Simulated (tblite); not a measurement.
# Saddle-point search, with input and output: C₅F₄O

- system: C₅F₄O
- method: GFN2-xTB saddle search (eigenvector following) and harmonic vibrations, gas phase (tblite 0.8.0)

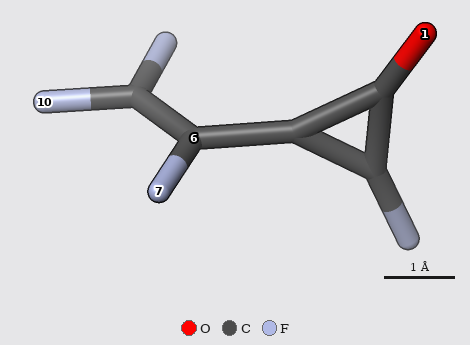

The starting structure (stick view, seen at a tilt; atoms are numbered from 1 in the order of the input).

Summary:

- outcome: converged
- total energy: −912.9814 eV
- point group: C1
- hardware: 1 CPU thread, shared host
- wall time: 1.2 s
- peak memory: 0.19 GiB

Input:
```
{"job": {"xc": "GFN2-xTB", "basis": "xTB", "kind": "saddle"}, "charge": 0, "multiplicity": 1}
O      2.868142     0.070324    -0.908861
C      1.964736    -0.046665    -0.159253
C      1.381237    -0.423180     1.089550
F      1.420298    -0.901668     2.305501
C      0.545876     0.110043     0.176533
C     -0.800424     0.581776    -0.098647
F     -1.043050     1.856221     0.255987
C     -1.761440    -0.135961    -0.677360
F     -1.592551    -1.396137    -1.047069
F     -2.982824     0.285248    -0.936382
```

The first line tells a small driver script what to run in tblite; the rest is the geometry in Å.

Launched with:
```bash
OMP_NUM_THREADS=1 python <driver script> task.json out
```

Output:
```
step      E/eV     max force
  0    -912.97929   0.0277
  1    -912.98134   0.0402
  2    -912.98139   0.0028
lowest wavenumbers (cm-1): -49.8 73.7 87.5 184.1 189.5 241.2
```

Trajectory as extended XYZ (Å, eV, eV/Å), 3 frames, from step=0 to step=2:
```
10
Properties=species:S:1:pos:R:3:forces:R:3 step=0 energy=-912.97929
O     2.8681    0.0703   -0.9089   -0.0210  -0.0050  -0.0040
C     1.9647   -0.0467   -0.1593    0.0000   0.0050  -0.0250
C     1.3812   -0.4232    1.0895   -0.0100  -0.0060   0.0180
F     1.4203   -0.9017    2.3055    0.0160  -0.0150   0.0170
C     0.5459    0.1100    0.1765    0.0010   0.0090  -0.0080
C    -0.8004    0.5818   -0.0986   -0.0060  -0.0010   0.0220
F    -1.0430    1.8562    0.2560   -0.0030   0.0090  -0.0080
C    -1.7614   -0.1360   -0.6774    0.0000   0.0000   0.0060
F    -1.5926   -1.3961   -1.0471    0.0150   0.0060   0.0040
F    -2.9828    0.2852   -0.9364    0.0080  -0.0030  -0.0220
10
Properties=species:S:1:pos:R:3:forces:R:3 step=1 energy=-912.98134
O     2.8339    0.0591   -0.9322   -0.0250  -0.0030   0.0190
C     1.9454   -0.0484   -0.1630    0.0090   0.0010  -0.0080
C     1.3814   -0.4289    1.0950   -0.0080   0.0040  -0.0050
F     1.4387   -0.9327    2.3007   -0.0020   0.0080  -0.0180
C     0.5370    0.1266    0.2033    0.0210  -0.0080   0.0100
C    -0.8075    0.5985   -0.0793   -0.0140   0.0020  -0.0050
F    -1.0557    1.8785    0.2481    0.0030  -0.0120  -0.0020
C    -1.7496   -0.1311   -0.6749   -0.0150  -0.0010  -0.0060
F    -1.5577   -1.3967   -1.0178   -0.0070   0.0220   0.0050
F    -2.9659    0.2750   -0.9799    0.0370  -0.0130   0.0090
10
Properties=species:S:1:pos:R:3:forces:R:3 step=2 energy=-912.98139
O     2.8348    0.0612   -0.9306    0.0020   0.0000  -0.0020
C     1.9459   -0.0475   -0.1627    0.0000   0.0000   0.0010
C     1.3808   -0.4295    1.0942    0.0000   0.0000   0.0000
F     1.4365   -0.9339    2.2993    0.0000   0.0000   0.0000
C     0.5375    0.1265    0.2022   -0.0010   0.0000   0.0010
C    -0.8070    0.5984   -0.0804    0.0010   0.0010   0.0010
F    -1.0545    1.8786    0.2461    0.0000  -0.0010   0.0000
C    -1.7497   -0.1315   -0.6741   -0.0010   0.0000   0.0000
F    -1.5590   -1.3969   -1.0162    0.0000   0.0000   0.0000
F    -2.9654    0.2747   -0.9778   -0.0010   0.0000  -0.0010
```

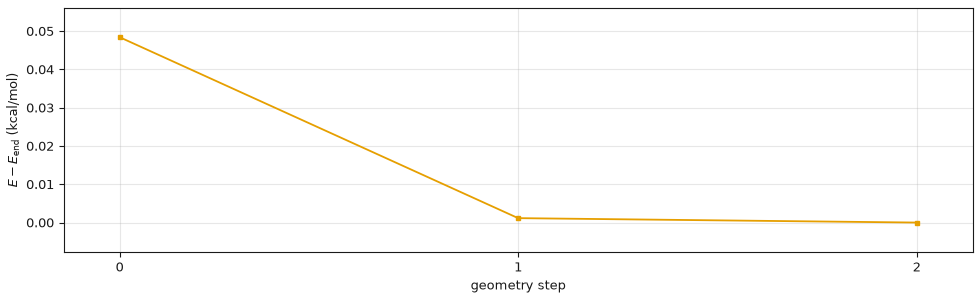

Progress of the saddle-point search, step by step (steps are counted from 0).

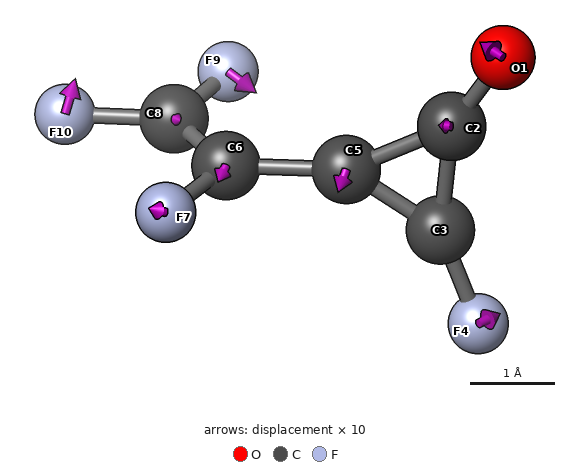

The starting structure with the displacements as pink arrows, magnified 10 times (ball-and-stick view, seen at a tilt). The two geometries are laid on each other by the best rigid fit. The largest moves after the best rigid fit, 0.046 Å, are those of F9 and F10. By element the largest moves are F 0.046 Å, O 0.041 Å, C 0.032 Å. Over 2 geometry steps the energy falls by 0.05 kcal/mol. Largest force component: 0.025 eV/Å at the start, 0.002 eV/Å at the end. (Atoms are counted from 1 in the order of the input.)

Hardware: one thread of Arm Neoverse V1. The machine was shared with other jobs.
